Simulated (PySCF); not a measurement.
**C₇H₁₀OSSi: density, localisation and related maps**

The calculation's input:

```
{"job": {"kind": "nmr", "xc": "PBE0", "basis": "pcSseg-1"}, "charge": 0, "multiplicity": 1}
C      3.464137     0.432793     0.389883
O      2.340477     0.937970     1.080085
C      1.157843     0.774991     0.464348
C     -0.105018     1.067842     0.787172
C     -0.666727     0.465516    -0.480944
C     -0.864823    -1.037906    -0.429898
S     -2.248756    -2.005858    -0.015365
Si    -3.755777    -0.492708     0.269907
C      0.399408    -1.325501    -0.755073
C      0.804442     0.128081    -0.862315
H      4.315940     0.573235     1.052256
H      3.347799    -0.630876     0.164997
H      3.634658     0.980813    -0.542253
H     -0.583928     1.502099     1.640659
H     -1.325692     1.057272    -1.107120
H     -3.964049     0.187181    -1.004492
H     -3.295745     0.432592     1.295055
H     -4.902984    -1.283891     0.677800
H      0.962853    -2.231683    -0.855908
H      1.280795     0.478717    -1.771831
```

Run with:

```sh
OMP_NUM_THREADS=1 python probes_run.py task.json out
```

Geometry: GFN2-xTB.

Method: PBE0/pcSseg-1, SCF density, gas phase, non-relativistic (PySCF).

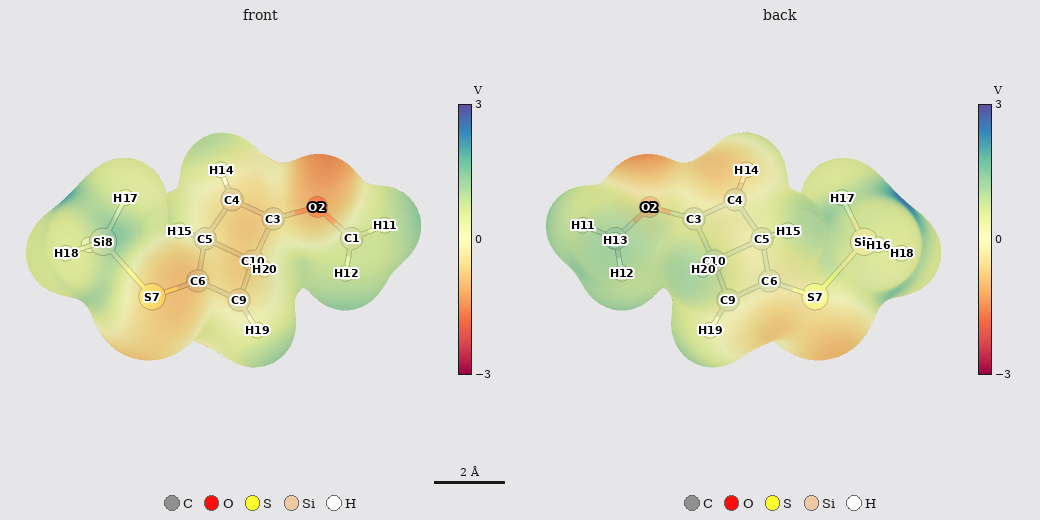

Figure 1. The molecular electrostatic potential painted on the density surface at 0.004 e/bohr³, seen from the front and from behind; the colour scale runs from red (negative) to blue (positive).

Q: Describe the electrostatic potential map.

A: The most negative region (about −1.4 V, or −32 kcal/mol for a unit charge) lies over O2, the most positive (about +2.2 V, or +51 kcal/mol for a unit charge) over Si8. O2 is a likely acceptor of a hydrogen bond.

Q: What dipole moment does the calculation give?

A: Its dipole moment is 1.55 D.

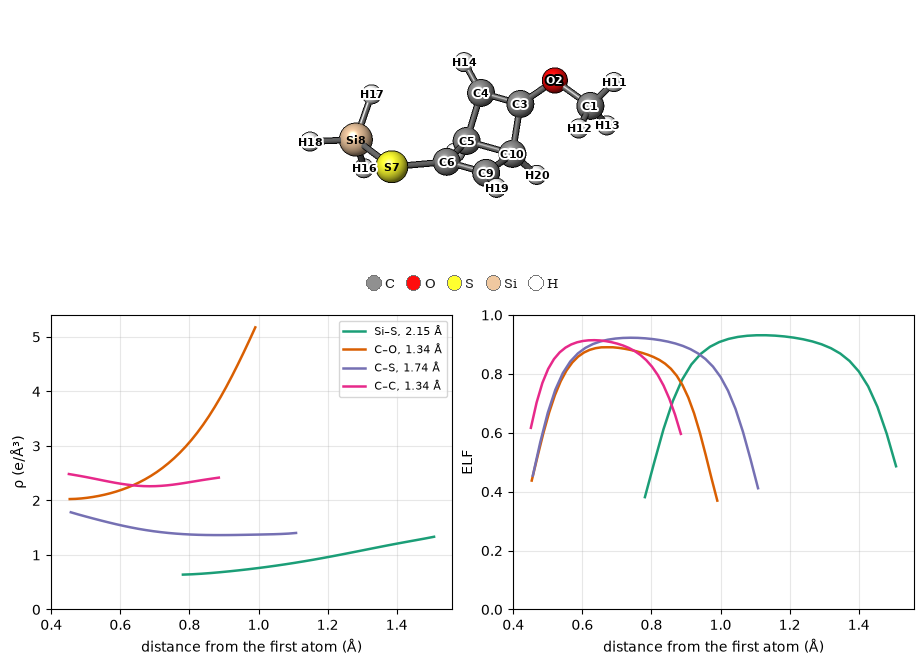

Figure 2. Total electron density and ELF along straight lines between neighbouring atoms. The curves leave out the atomic cores. The structure is drawn too.

Q: What can be read from the curves?

A: Si–S (2.15 Å): ρ at the midpoint is about 0.83 e/Å³; the ELF peaks at about 0.95 between the atoms; localised, covalent bonding.
C–O (1.34 Å): ρ is about 2.4 e/Å³ halfway; the ELF peaks at about 0.90 between the atoms; a shared but strongly polarised pair.
C–S (1.74 Å): the density is about 1.4 e/Å³ at the midpoint; the ELF peaks at about 0.90 between the atoms: a shared electron pair.
C–C (1.34 Å): the density is about 2.3 e/Å³ at the midpoint; the ELF peaks at about 0.90 between the atoms: a short, multiple covalent bond.

Cost: the PBE0/pcSseg-1 NMR shielding run behind this (20 atoms in its input) needed 75 s of wall time on one thread of Arm Neoverse V1, with a peak memory of 1.1 GiB. The host was shared with other jobs.
